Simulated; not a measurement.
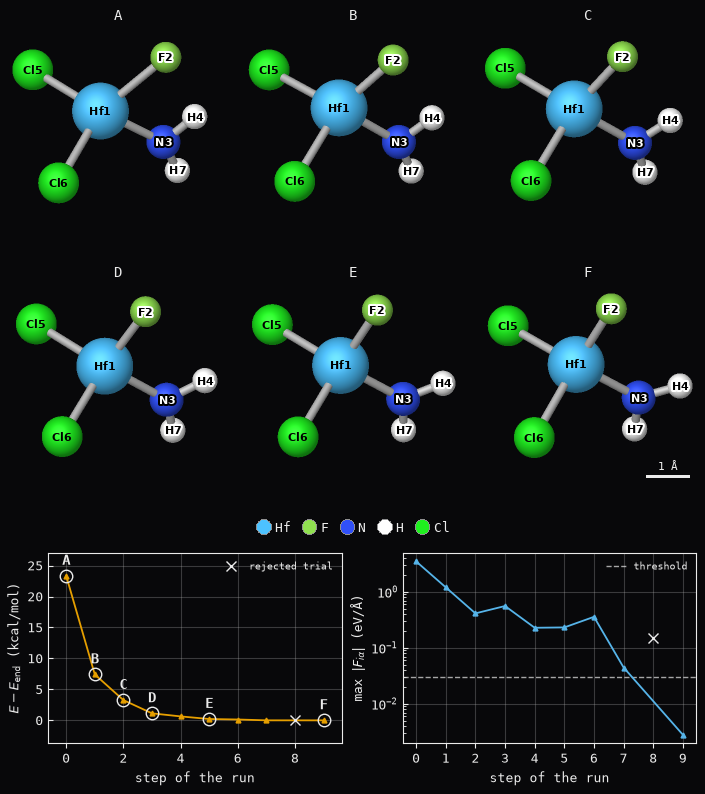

Frames of a relaxation of HfNH2Cl2F, marked on the history of the run. Style: ball-and-stick. Shown at a tilt.

The run was meant to prepare an end point of a later path (reaction) calculation, from a guessed geometry; whether the relaxed structure still is that end point isn't judged here.

Method: UKS B3LYP-D4/def2-SVP. (collinear spin; force threshold 0.03 eV/Å; at most 50 steps)

### What happens along the run?

The atom that moves furthest after the best rigid fit is F2 (0.66 Å). Largest moves by element: F 0.66 Å, H 0.57 Å, Hf 0.17 Å, Cl 0.15 Å, N 0.13 Å. Near-neighbour distances that change, for instance: Hf1–F2 2.189 → 1.907 Å, Hf1–N3 1.968 → 2.010 Å, Hf1–Cl5 2.360 → 2.369 Å, N3–H4 1.027 → 1.020 Å. Bond angles that change, for instance: Hf1–N3–H4 97.9° → 125.6°, Hf1–N3–H7 148.7° → 125.9°, F2–Hf1–N3 83.7° → 105.1°. After 8 accepted moves (9 points after the start) the energy has fallen by 23.3 kcal/mol. Largest force component: 3.5 eV/Å at the start, 0.0028 eV/Å at the end. The line search rejected the trial step at point 8 of the run, counted from 0. From step 0 to 1: F2 moves most (0.19 Å), energy −15.9 kcal/mol. From step 1 to 2: F2 moves most (0.20 Å), energy −4.14 kcal/mol. From step 2 to 3: F2 moves most (0.19 Å), energy −2.14 kcal/mol. From step 3 to 5: H4 moves most (0.12 Å), energy −0.92 kcal/mol. From step 5 to 9: H7 moves most (0.10 Å), energy −0.22 kcal/mol.

```
step  E − E(0), kcal/mol  largest force component, eV/Å      note
   0                0.00                         3.5053          
   1              -15.92                         1.2065          
   2              -20.07                         0.4136          
   3              -22.21                         0.5596          
   4              -22.70                         0.2287          
   5              -23.12                         0.2321          
   6              -23.20                         0.3588          
   7              -23.34                         0.0446          
   8              -23.33                         0.1474  rejected
   9              -23.34                         0.0028
```

Time and hardware: the B3LYP-D4/def2-SVP relaxation behind this (7 atoms in its input) took 57 s of wall time on 4 threads of Arm Neoverse N1, with a peak memory of 0.37 GiB. Launch command: `dft run input.yaml --threads 4 --pin off --max-ram 5120MiB --backend cpu --events-out ev --progress --plain --runs-dir out`. The host was shared, and the program was a development build.
